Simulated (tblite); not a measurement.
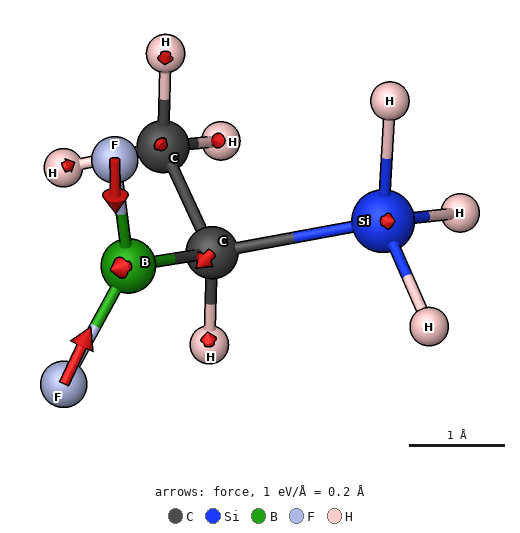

Starting geometry of C$_{2}$H$_{7}$BF$_{2}$Si with the computed forces as red arrows. Style: ball-and-stick. Shown from a free direction.

The calculation used tblite 0.8.0, GFN2-xTB geometry optimisation, gas phase. 

Question: What follows when this structure is relaxed?

Answer: It isn't relaxed: the largest force vector, on F atoms, is 3.42 eV/Å. The final displacements follow the starting forces only in part (cosine between the two patterns 0.40). The atom that moves furthest after the best rigid fit is an F atom (0.73 Å). Largest moves by element: F 0.73 Å, H 0.17 Å, Si 0.09 Å, C 0.07 Å, B 0.03 Å. Near-neighbour distances that change, for instance: B–F 1.445 → 1.325 Å, B–C 1.595 → 1.554 Å, C–Si 1.890 → 1.929 Å, C–H 1.123 → 1.093 Å. Bond angles that change, for instance: F–B–F 120.6° → 113.2°, C–Si–H 109.4° → 105.8°, C–B–F 119.2° → 122.8°. Among other motions, groups turn about B–C by about 35°. After 51 geometry steps the energy has fallen by 63.8 kJ/mol.

Time and hardware: the GFN2-xTB geometry optimisation behind this (13 atoms in its input) took 0.28 s of wall time on one thread of Arm Neoverse V1, with a peak memory of 0.18 GiB. The host was shared, so the time is rough.
